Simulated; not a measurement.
**1T-VSSe monolayer in a perpendicular field**

What dipole does a perpendicular field induce in the 1T-VSSe monolayer? A positive field points along +c.

Calculated with an electronic-structure code; plane-wave DFT, PBE-D3(BJ), built-in PAW.

### Step 1. The structure

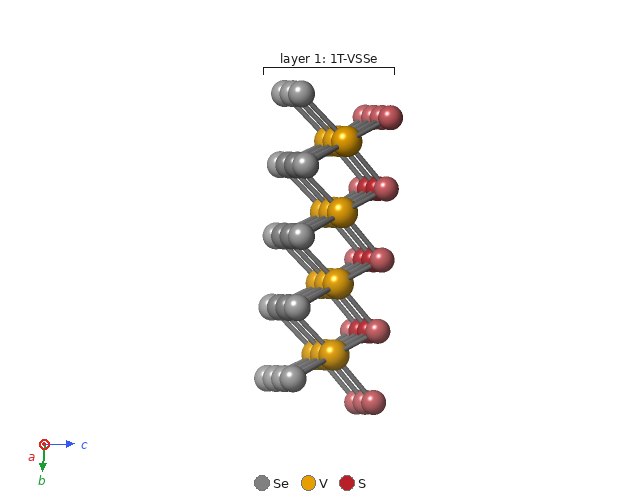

Start, viewed from the side, with the c axis across the page; selenium grey, vanadium orange, sulfur red. 2×3×1 cells are drawn. Some periodic images of atoms are drawn too.

The cell holds 3 atoms: 1 Se, 1 V and 1 S. Its edges and angles: a = 3.250 Å, b = 3.250 Å, c = 37.766 Å, α = 90.0°, β = 90.0°, γ = 120.0°. Vacuum lies along c.

Structure file:

```cif
data_structure
_symmetry_space_group_name_H-M 'P 1'
_symmetry_Int_Tables_number 1
_cell_length_a 3.2500
_cell_length_b 3.2500
_cell_length_c 37.7661
_cell_angle_alpha 90.000
_cell_angle_beta 90.000
_cell_angle_gamma 120.000
_cell_volume 345.46
loop_
_atom_site_label
_atom_site_type_symbol
_atom_site_fract_x
_atom_site_fract_y
_atom_site_fract_z
_atom_site_occupancy
Se1 Se 0.66667 0.33333 0.45543 1
V2 V 0.00000 0.00000 0.50298 1
S3 S 0.33333 0.66667 0.54457 1
```

### Step 2. Relaxation

The starting cell is a guess, so the in-plane lattice and the atoms are relaxed first, with the slab cut off from its images along the normal.

Input file input.yaml:

```yaml
crystal:
  lattice:
    - [3.25, 0.0, 0.0]
    - [-1.625, 2.8145825623, 0.0]
    - [0.0, 0.0, 37.7660927913]
  atoms:
    - { symbol: Se, position: [0.6666666667, 0.3333333333, 0.4554349875] }
    - { symbol: V, position: [0.0, 0.0, 0.5029758306], spin: 1.0 }
    - { symbol: S, position: [0.3333333333, 0.6666666667, 0.5445650125] }
  periodic: [true, true, false]
magnetization:
  spin_polarized: true
kpoints:
  mp_grid: { grid: [12, 12, 1] }
hamiltonian:
  xc: pbe
  dispersion: d3bj
scf:
  occupations: { method: fermi_dirac, width: 0.05 }
  convergence: { dr2_threshold: 1.0e-09 }
relax:
  f_tol: 0.004
  max_steps: 90
  cell: {}
output:
  write_potential: true
  write_density: true
  volumetric_format: npy
```

On the command line:

```sh
> dft run input.yaml --threads 2 --pin off --max-ram 3072MiB --backend cpu --events-out ev --progress --plain --runs-dir out
```

Numbers of over 12 decimals in the logs are rounded to 6 here.

The program printed:

```text
Warning: relax.cell: scf.convergence.dr2_threshold = 1e-9 eV is looser than the 1.6792382221e-10 eV advised for a relaxation that steers and ends on the stress (1e-10 eV for each atom of the cell: 3, times the square of relax.cell.stress_2d_tol = 0.05 N/m over 13.4 Å (the atoms' height at the walk's start and 5 Å past either face), 3.741e-2 GPa, over a crystal's default 0.05). What an SCF threshold leaves in a stress goes as its square root, and in the free energy as the threshold itself, and one threshold admits the most on a small cell: [figures from the program's tests cut] Set scf.convergence.dr2_threshold to 1.6792382221e-10 eV or tighter. [rest of the remark cut]
Engine: dft, x86_64-unknown-linux-gnu
Pseudopotentials: kind: paw
Pseudopotential: Se, paw, valence charge 16, recommended cutoff 420 eV (normal), Se.paw
Pseudopotential: V, paw, valence charge 13, recommended cutoff 420 eV (normal), V.paw
Pseudopotential: S, paw, valence charge 6, recommended cutoff 420 eV (normal), S.paw
Functional definition: PBE
  parameter kappa = 0.804
  parameter beta = 0.066725
  exchange = pbe_x(kappa = kappa, mu = beta*pi^2/3)
  correlation = pbe_c(beta = beta)
Crystal: 3 atoms, lattice volume = 345.461 Å³
Basis set: ecut = 420 eV, 6895 PW (Γ), exchange–correlation on 48×48×512 points (8 copies of the dense FFT grid, shifted against one another)
Bands: 22, of which v1, the nominal top of the filled ones, is band 18 counted from 1 (17 counted from 0)
Symmetry: 6 space group operations
Space group: P3m1 (ITA 156), of the structure as read, at distance tolerance 7.0e-5 Å
Magnetic group: BNS 156.49 (UNI 1279), of the structure as read, at distance tolerance 7.0e-5 Å
k-points: 19 of 144 (time reversal used)
Non-local potential: Se, projectors of the file, l = 0: 2, l = 1: 2, l = 2: 3, l = 3: 1
Non-local potential: V, projectors of the file, l = 0: 3, l = 1: 2, l = 2: 3, l = 3: 1
Non-local potential: S, projectors of the file, l = 0: 2, l = 1: 2, l = 2: 2
PAW form: soft (Blöchl's): semilocal exchange-correlation on the pseudo side does not see the compensation charge
PAW one-centre angular grid: Se, 590 points (default); XC on 64 Gauss nodes
PAW one-centre angular grid: V, 590 points (default); XC on 64 Gauss nodes
PAW one-centre angular grid: S, 110 points (default); XC on 64 Gauss nodes
Initial density: superposition of atomic densities (neutral atoms: chi_scale 0, normalization atom)
Starting moments: Σ|m| = 1 μB on 1 of 3 sites
Initial wavefunctions: pseudopotential atomic-orbital guess
Functional: x = pbe(κ = 0.804, μ = 0.219515), c = pbe(β = 0.066725)
SCF iter   1: F=—  HF=-9287.271590 eV  |F-HF|=—  |Δ(HF+E_count)|=         —  Δρ=1.27e-2 (↑1.27e-2 ↓9.22e-3)  dr2=2.52e0  dr2_m=3.63e-2  M=0.716 μB ∫|m|=0.958 μB  β_m=0.30  ethr=3.10e-3  ⟨swp⟩=14.7  Hψ=6368  notcnv=0
Mixer restart at iter 1: flushing history
preconditioner: auto → LDOS  [metal: Δε(μ)=0.043 eV  Ē_g=7.219 eV  σ=0.050 eV  W_gap=0.21  n_scr=22 (ndim 8)  ℏωp=8.2 eV  f_vac=0.801  D(μ)=1.16/eV (n_scr^D=8)]
spin=Collinear: LDOS preconditioning applied to the charge; magnetization (m = ρ↑ − ρ↓) channel mixes plain (no charge-response kernel on spin).
SCF iter   2: F=—  HF=-9286.607986 eV  |F-HF|=—  |Δ(HF+E_count)|=   6.64e-1  Δρ=6.77e-3 (↑6.77e-3 ↓5.20e-3)  dr2=5.54e-1  dr2_m=1.43e-2  M=0.721 μB ∫|m|=0.978 μB  β_m=0.41  ethr=3.10e-3  ⟨swp⟩=2.9  Hψ=1647  notcnv=0
SCF iter   3: F=—  HF=-9286.479697 eV  |F-HF|=—  |Δ(HF+E_count)|=   1.28e-1  Δρ=2.16e-3 (↑1.95e-3 ↓2.16e-3)  dr2=2.87e-2  dr2_m=2.45e-3  M=0.723 μB ∫|m|=0.992 μB  β_m=0.65  ethr=1.58e-3  ⟨swp⟩=3.4  Hψ=1849  notcnv=0
SCF iter   4: F=—  HF=-9286.508232 eV  |F-HF|=—  |Δ(HF+E_count)|=         —  Δρ=1.34e-3 (↑1.34e-3 ↓4.73e-4)  dr2=9.69e-3  dr2_m=1.23e-3  M=0.705 μB ∫|m|=0.959 μB  β_m=0.65  ethr=8.21e-5  ⟨swp⟩=3.1  Hψ=1929  notcnv=0
SCF iter   5: F=—  HF=-9286.507042 eV  |F-HF|=—  |Δ(HF+E_count)|=         —  Δρ=1.84e-4 (↑1.43e-4 ↓1.84e-4)  dr2=2.20e-4  dr2_m=1.19e-5  M=0.714 μB ∫|m|=0.975 μB  β_m=0.65  ethr=2.77e-5  ⟨swp⟩=2.7  Hψ=1533  notcnv=0
SCF iter   6: F=—  HF=-9286.507187 eV  |F-HF|=—  |Δ(HF+E_count)|=   1.45e-4  Δρ=8.66e-5 (↑7.78e-5 ↓8.66e-5)  dr2=8.65e-5  dr2_m=5.37e-6  M=0.715 μB ∫|m|=0.975 μB  β_m=0.72  ethr=6.28e-7  ⟨swp⟩=3.4  Hψ=1856  notcnv=0
SCF iter   7: F=—  HF=-9286.507227 eV  |F-HF|=—  |Δ(HF+E_count)|=   3.99e-5  Δρ=3.36e-5 (↑2.14e-5 ↓3.36e-5)  dr2=3.42e-6  dr2_m=1.28e-6  M=0.715 μB ∫|m|=0.975 μB  β_m=0.80  ethr=2.47e-7  ⟨swp⟩=3.2  Hψ=1599  notcnv=0
SCF iter   8: F=—  HF=-9286.507236 eV  |F-HF|=—  |Δ(HF+E_count)|=   9.40e-6  Δρ=1.56e-5 (↑7.28e-6 ↓1.56e-5)  dr2=1.54e-6  dr2_m=3.17e-7  M=0.716 μB ∫|m|=0.976 μB  β_m=0.76  ethr=9.77e-9  ⟨swp⟩=3.4  Hψ=1847  notcnv=0
SCF iter   9: F=—  HF=-9286.507237 eV  |F-HF|=—  |Δ(HF+E_count)|=   4.33e-7  Δρ=9.83e-6 (↑4.95e-6 ↓9.83e-6)  dr2=5.41e-7  dr2_m=1.49e-7  M=0.716 μB ∫|m|=0.977 μB  β_m=0.88  ethr=4.40e-9  ⟨swp⟩=2.5  Hψ=1344  notcnv=0
SCF iter  10: F=—  HF=-9286.507237 eV  |F-HF|=—  |Δ(HF+E_count)|=   5.58e-8  Δρ=3.57e-6 (↑2.85e-6 ↓3.57e-6)  dr2=1.57e-7  dr2_m=1.80e-8  M=0.716 μB ∫|m|=0.977 μB  β_m=0.82  ethr=1.55e-9  ⟨swp⟩=3.1  Hψ=1474  notcnv=0
SCF iter  11: F=—  HF=-9286.507237 eV  |F-HF|=—  |Δ(HF+E_count)|=   3.08e-9  Δρ=1.33e-6 (↑1.33e-6 ↓9.45e-7)  dr2=3.22e-8  dr2_m=3.42e-10  M=0.716 μB ∫|m|=0.977 μB  β_m=0.81  ethr=4.49e-10  ⟨swp⟩=3.1  Hψ=1553  notcnv=0
SCF iter  12: F=—  HF=-9286.507237 eV  |F-HF|=—  |Δ(HF+E_count)|=   2.66e-8  Δρ=3.16e-7 (↑3.16e-7 ↓2.15e-7)  dr2=9.60e-10  dr2_m=1.78e-10  M=0.716 μB ∫|m|=0.977 μB  β_m=0.78  ethr=9.21e-11  ⟨swp⟩=3.1  Hψ=1510  notcnv=0
SCF iter  13: F=-9286.507237 eV  HF=-9286.507237 eV  |F-HF|=3.07e-10  |Δ(HF+E_count)|=   1.22e-9  Δρ=8.60e-8 (↑8.60e-8 ↓4.94e-8)  dr2=1.92e-10  dr2_m=5.60e-12  M=0.716 μB ∫|m|=0.977 μB  ethr=2.74e-12  ⟨swp⟩=7.9  Hψ=5671  notcnv=0
SCF 1 converged in 13 iterations: F = -9286.507237 eV  dr2 = 1.92e-10
  greatest PAW one-centre occupation: 1.000 electrons in one spin orbital (limit 2), on the Se atom at site 0 (counted from 0), in its partial waves of l = 2
relax step   1: F+E_penalty+E_count = -9286.50723693 eV  Δ(F+E_penalty+E_count) = +0.000e0 eV  max|allowed force component| = 1.998e0 eV/Å  Δτ_max = 0.0000 Å  P = -4.339 N/m  Ω = 345.461 Å³  fix = [c, alpha, beta]  reactions: c -0.000 N/m  (13 SCF iters, accepted)
Crystal: 3 atoms, lattice volume = 345.448 Å³
Initial density: handed on by an earlier stage of this run
Starting moments: Σ|m| = 1 μB on 1 of 3 sites; this step starts from the density that it was given
Initial wavefunctions: those handed on with the density
[...]
SCF iter   6: F=—  HF=-9286.832756 eV  |F-HF|=—  |Δ(HF+E_count)|=   9.07e-7  Δρ=1.26e-5 (↑1.26e-5 ↓1.01e-5)  dr2=1.71e-7  dr2_m=3.75e-7  M=0.572 μB ∫|m|=0.738 μB  β_m=0.92  ethr=9.86e-10  ⟨swp⟩=3.0  Hψ=1850  notcnv=0
SCF iter   7: F=—  HF=-9286.832756 eV  |F-HF|=—  |Δ(HF+E_count)|=   7.07e-8  Δρ=3.80e-6 (↑2.90e-6 ↓3.80e-6)  dr2=1.26e-7  dr2_m=1.35e-8  M=0.572 μB ∫|m|=0.739 μB  β_m=0.84  ethr=4.89e-10  ⟨swp⟩=2.9  Hψ=1772  notcnv=0
SCF iter   8: F=—  HF=-9286.832757 eV  |F-HF|=—  |Δ(HF+E_count)|=   1.22e-8  Δρ=1.27e-6 (↑1.27e-6 ↓1.09e-6)  dr2=1.00e-8  dr2_m=2.64e-9  M=0.573 μB ∫|m|=0.739 μB  β_m=0.83  ethr=3.60e-10  ⟨swp⟩=3.1  Hψ=1662  notcnv=0
SCF iter   9: F=—  HF=-9286.832757 eV  |F-HF|=—  |Δ(HF+E_count)|=   1.58e-9  Δρ=2.53e-7 (↑2.53e-7 ↓2.45e-7)  dr2=5.69e-10  dr2_m=1.27e-10  M=0.573 μB ∫|m|=0.739 μB  β_m=0.83  ethr=2.87e-11  ⟨swp⟩=2.8  Hψ=1631  notcnv=0
SCF iter  10: F=-9286.832757 eV  HF=-9286.832757 eV  |F-HF|=1.16e-9  |Δ(HF+E_count)|=   1.14e-9  Δρ=1.18e-7 (↑7.90e-8 ↓1.18e-7)  dr2=3.11e-10  dr2_m=1.32e-11  M=0.573 μB ∫|m|=0.739 μB  ethr=1.63e-12  ⟨swp⟩=8.3  Hψ=6177  notcnv=0
SCF 3 converged in 10 iterations: F = -9286.832757 eV  dr2 = 3.11e-10
relax step   3: F+E_penalty+E_count = -9286.83275650 eV  Δ(F+E_penalty+E_count) = -2.095e-2 eV  max|allowed force component| = 1.355e-1 eV/Å  Δτ_max = 0.0431 Å  P = -0.473 N/m  Ω = 341.742 Å³  energy of the carried Pulay correction = +8.286e-5 eV  fix = [c, alpha, beta]  reactions: c -0.000 N/m  (10 SCF iters, accepted)
[...]
relax step   4: F+E_penalty+E_count = -9286.83403594 eV  Δ(F+E_penalty+E_count) = -1.279e-3 eV  max|allowed force component| = 1.739e-2 eV/Å  Δτ_max = 0.0050 Å  P = -0.051 N/m  Ω = 340.063 Å³  energy of the carried Pulay correction = +1.206e-4 eV  fix = [c, alpha, beta]  reactions: c -0.000 N/m  (9 SCF iters, accepted)
[...]
relax step   5: F+E_penalty+E_count = -9286.83406430 eV  Δ(F+E_penalty+E_count) = -2.837e-5 eV  max|allowed force component| = 8.203e-3 eV/Å  Δτ_max = 0.0005 Å  P = -0.019 N/m  Ω = 339.818 Å³  energy of the carried Pulay correction = +1.261e-4 eV  fix = [c, alpha, beta]  reactions: c -0.000 N/m  (7 SCF iters, accepted)
[...]
relax step   6: F+E_penalty+E_count = -9286.83407386 eV  Δ(F+E_penalty+E_count) = -9.552e-6 eV  max|allowed force component| = 6.958e-4 eV/Å  Δτ_max = 0.0005 Å  P = -0.002 N/m  Ω = 339.649 Å³  energy of the carried Pulay correction = +1.299e-4 eV  fix = [c, alpha, beta]  reactions: c -0.000 N/m  (7 SCF iters, accepted)
Initial wavefunctions: pseudopotential atomic-orbital guess (no wavefunctions were taken with the density)
iter 1 solved again at ethr=7.94e-8 eV; its pass at ethr=3.10e-3 eV (dr2=2.78e-5 eV) is discarded
SCF iter   1: F=—  HF=-9286.833913 eV  |F-HF|=—  |Δ(HF+E_count)|=         —  Δρ=4.17e-6 (↑4.17e-6 ↓4.01e-6)  dr2=1.18e-7  dr2_m=2.06e-9  M=0.542 μB ∫|m|=0.697 μB  β_m=0.65  ethr=7.94e-8  ⟨swp⟩=6.2  Hψ=9866  notcnv=0
spin=Collinear: LDOS preconditioning applied to the charge; magnetization (m = ρ↑ − ρ↓) channel mixes plain (no charge-response kernel on spin).
SCF iter   2: F=—  HF=-9286.833923 eV  |F-HF|=—  |Δ(HF+E_count)|=   9.59e-6  Δρ=2.52e-6 (↑2.52e-6 ↓1.77e-6)  dr2=4.75e-8  dr2_m=1.08e-9  M=0.542 μB ∫|m|=0.697 μB  β_m=0.54  ethr=3.37e-10  ⟨swp⟩=3.7  Hψ=1958  notcnv=0
SCF iter   3: F=—  HF=-9286.833923 eV  |F-HF|=—  |Δ(HF+E_count)|=   5.08e-9  Δρ=6.79e-7 (↑6.79e-7 ↓5.95e-7)  dr2=4.35e-9  dr2_m=3.45e-11  M=0.542 μB ∫|m|=0.697 μB  β_m=0.59  ethr=1.36e-10  ⟨swp⟩=2.6  Hψ=1213  notcnv=0
SCF iter   4: F=-9286.833923 eV  HF=-9286.833923 eV  |F-HF|=1.40e-8  |Δ(HF+E_count)|=   2.94e-8  Δρ=2.51e-7 (↑2.51e-7 ↓2.01e-7)  dr2=5.71e-10  dr2_m=3.97e-12  M=0.542 μB ∫|m|=0.697 μB  ethr=2.86e-12  ⟨swp⟩=11.3  Hψ=6821  notcnv=0
SCF 7 converged in 4 iterations: F = -9286.833923 eV  dr2 = 5.71e-10
relax step   7: F+E_penalty+E_count = -9286.83392310 eV  Δ(F+E_penalty+E_count) = +1.508e-4 eV  max|allowed force component| = 7.920e-4 eV/Å  Δτ_max = 0.0000 Å  P = +0.001 N/m  Ω = 339.649 Å³  fix = [c, alpha, beta]  reactions: c +0.000 N/m  stress off target by 6.27e-4 N/m on what of the cell is left free  SCF on the basis re-selected at this cell (its energy is not comparable with the rows above)  (4 SCF iters)
basis re-selected at this cell: Δ(F+E_penalty+E_count) = +1.508e-4 eV, ΔP = +0.003 N/m vs the last step (what re-selecting the basis moved, of the pressure what is left beyond the Pulay correction that the steps carried, after the strain that the cell walked since its last selection, with what the two solves' SCF thresholds leave and, on support functions, any second-order correction that the steps lacked; it is no m [...]
WARN: The output density's exchange-correlation potential varies sharply where the density is thin. Do not read a vacuum level from v_tot or v_xc, or from such a field of the output density. On a cell that repeats whose density bears no net charge and no dipole along the vacuum's axis use v_es (v_loc + v_h of the components); under efield.dipole_correction with no amplitude use v_es + v_field, which holds any externa [...]
SCF converged after 4 iterations
Magnetization: 0.5420 μB (17.7710 up, 17.2290 down)
Absolute magnetization: 0.6942 μB (∫|ρ↑−ρ↓|, with the PAW one-centre terms)
Spin contamination: 0.0147 ħ² per cell (⟨S²⟩ above its minimum at these occupations)
Per-site moments (μB) at R_I (Å): [(-0.037003, 1.024989), (0.479730, 0.962696), (-0.00507165, 0.962696)]
Free energy (F): -9286.833923 eV
Harris-Foulkes:  -9286.833923 eV  (|F-HF|=1.40e-8)
Internal energy: -9286.816939 eV  (E = F + TS)
E sigma→0 (E₀):  -9286.825431 eV
Entropy (-TS):   -0.016984 eV (-5.661 meV/atom)
Fermi energy:    -5.170606 eV
--- Per-component energies (eV) ---
  E_band       = -1110.364337
  E_kinetic    = 562.191650
  E_local      = -102289.764394  (includes V_loc(G=0)·N_el)
  E_nonlocal   = -613.344338
  E_hartree    = 50782.660764
  E_xc         = -332.318119
  E_vxc        = -351.707622  (∫ρ·V_xc dr)
  E_paw        = -3623.914306  (= ΣΔE_a)
  E_vpaw       = 16.937699  (= ΣTr[D̂ρ^β])
  E_aug_tail   = -0.000332  (compensation charges beyond the density's cutoff)
  E_ewald      = 46228.610764
  E_disp       = -0.938628  (pairwise vdW)
  E_smearing   = -0.016984  (= −TS)
  E_closure    = 0.000000  (closes the sum)
  Σ components = -9286.833923   (vs F -9286.833923, Δ=0.00e0)
--- Forces (eV/Å), atoms counted from 1 ---
  atom   1  Se    -0.00000000     0.00000000    -0.00010754
  atom   2  V      0.00000000    -0.00000000    -0.00068330
  atom   3  S      0.00000000     0.00000000     0.00079260
  max |Σ_I F_I| component: 1.75e-6 eV/Å
--- 2D stress c σ (N/m, compression-positive) ---
        0.000627      -0.000000       0.000000
       -0.000000       0.000627       0.000000
        0.000000       0.000000       0.000000
  P = ½ c Tr σ = 0.0006 N/m
--- Band table (eV; the first three rows and the last of 38) ---
  k-point 0 ↑: bands = [... 14 lower, -7.5138, -5.5152, -5.5152, -5.2609, -4.2904, -4.2904, -1.7615, -1.7615]
  k-point 1 ↑: bands = [... 14 lower, -7.1594, -5.8909, -5.7086, -5.3496, -4.3477, -4.1678, -2.2116, -1.8612]
  k-point 2 ↑: bands = [... 14 lower, -7.1519, -6.7684, -6.0444, -5.4736, -4.3733, -4.0412, -2.8389, -2.0363]
  k-point 18 ↓: bands = [... 14 lower, -8.6294, -8.0140, -7.9761, -4.0445, -3.9943, -3.9563, -2.4998, -2.2536]
  the weakly bound empty levels are not read free of the cell's end (no_gap_told)
--- Relaxed structure (6 steps of the walk, 6 accepted, 1 SCFs on fresh bases) ---
  F+E_penalty+E_count = -9286.83392310 eV   max|allowed force component| = 7.920e-4 eV/Å   (the final SCF, on the basis selected at the relaxed cell)
  cell:  # Å, volume = 339.6494 Å³
    - [3.222546, 0.0, 0]
    - [-1.611273, 2.790806, 0]
    - [0, 0, 37.7660927913]
  atoms:
    - { symbol: Se, position: [0.666667, 0.333333, 0.459482] }
    - { symbol: V, position: [2.0267838230836705e-19, 0, 0.503094] }
    - { symbol: S, position: [0.333333, 0.666667, 0.540400] }
```

Elapsed: 4.6 min, on 2 threads of AMD EPYC (Zen 3), shared host; peak memory 0.75 GiB; 8 min of CPU time.

The steps of the relaxation:

```tsv
step	energy less that of the first step (eV)	largest force component (eV/Å)	volume (Å³)
1	0.0000	1.9980	345.46
2	-0.3046	0.6955	345.45
3	-0.3255	0.1355	341.74
4	-0.3268	0.0174	340.06
5	-0.3268	0.0082	339.82
6	-0.3268	0.0007	339.65
7*	-0.3267	0.0008	339.65
```

Relaxation steps marked * repeat the geometry before them on a plane-wave basis chosen anew for their cell, so energy and pressure can jump there.

The run keeps the 6 symmetry operations that it works with, so distortions that break them were not tested.

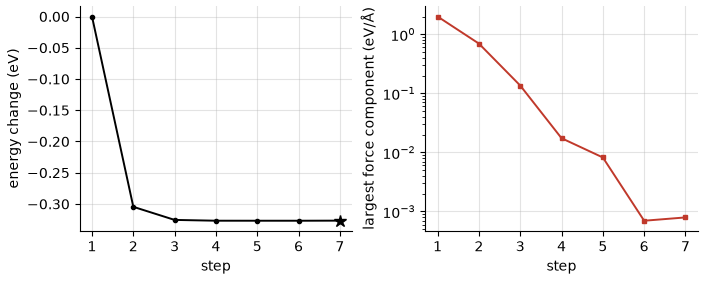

Energy and largest force along the relaxation. Stars mark steps on a basis chosen anew.

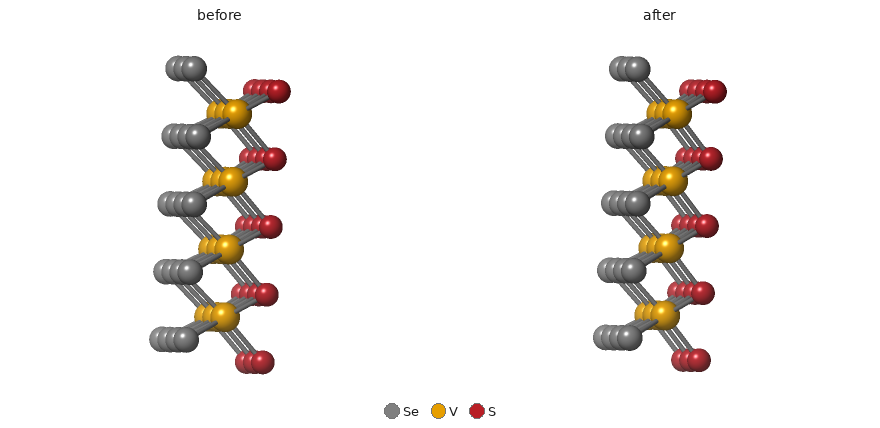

Before and after, at one scale.

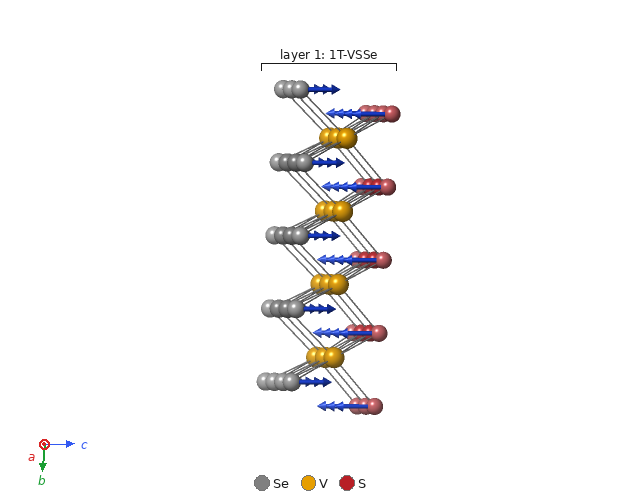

Displacements in the relaxation, exaggerated, measured against the changing cell; the longest in the cell stands for 0.16 Å. 2×3×1 cells are drawn. Some periodic images of atoms are drawn too.

```tsv
cell as run	before	after	change
a (Å)	3.250	3.223	-0.8 %
b (Å)	3.250	3.223	-0.8 %
```

The atoms that moved most (Å, along periodic axes as changes of fractional coordinates times the final cell, across vacuum about the mean position):

```tsv
atom	dx	dy	dz	length
S3	0.000	0.000	-0.157	0.157
Se1	0.000	0.000	0.153	0.153
```

The relaxed structure:

```cif
data_structure
_symmetry_space_group_name_H-M 'P 1'
_symmetry_Int_Tables_number 1
_cell_length_a 3.2225
_cell_length_b 3.2225
_cell_length_c 37.7661
_cell_angle_alpha 90.000
_cell_angle_beta 90.000
_cell_angle_gamma 120.000
_cell_volume 339.65
loop_
_atom_site_label
_atom_site_type_symbol
_atom_site_fract_x
_atom_site_fract_y
_atom_site_fract_z
_atom_site_occupancy
Se1 Se 0.66667 0.33333 0.45948 1
V2 V 0.00000 0.00000 0.50309 1
S3 S 0.33333 0.66667 0.54040 1
```

This step gave:

* energy at zero smearing: -9286.8254 eV
* total moment: 0.5420 μB
* site moments: -0.03700, 0.4797, -0.005072 μB

Site moment by atom:

```tsv
atom	site moment (μB)
Se1	-0.037
V2	0.480
S3	-0.005
```

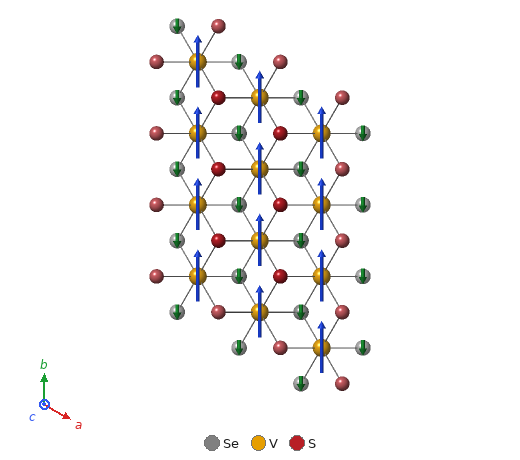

Site moment as arrows, the longest 0.480 μB. Up and down stand for the sign. Arrows give size and sign along the axis of quantisation, drawn up and down the page. Each arrow also spans its atom, so small moments look longer than they are. The two directions have two colours. 2×3×1 cells are drawn. Some periodic images of atoms are drawn too.

The lattice constant a goes from 3.250 to 3.223 Å.

[end of part 1 of 2]

[Logs are printed without paths, hosts, clocks, repeated set-up lines and the standing remarks that a program may print on its own settings, such as how far it seeks lower states.]

[Hosts, paths, dates, database ids (printed as entryN), source tags and the programs' standing remarks are cut or masked in the printed files.]

[Maps of the electrostatic potential energy from the program leave out the sawtooth potential of an applied field or a dipole correction, so their vacuum need not be flat; planar profiles and work functions include it.]
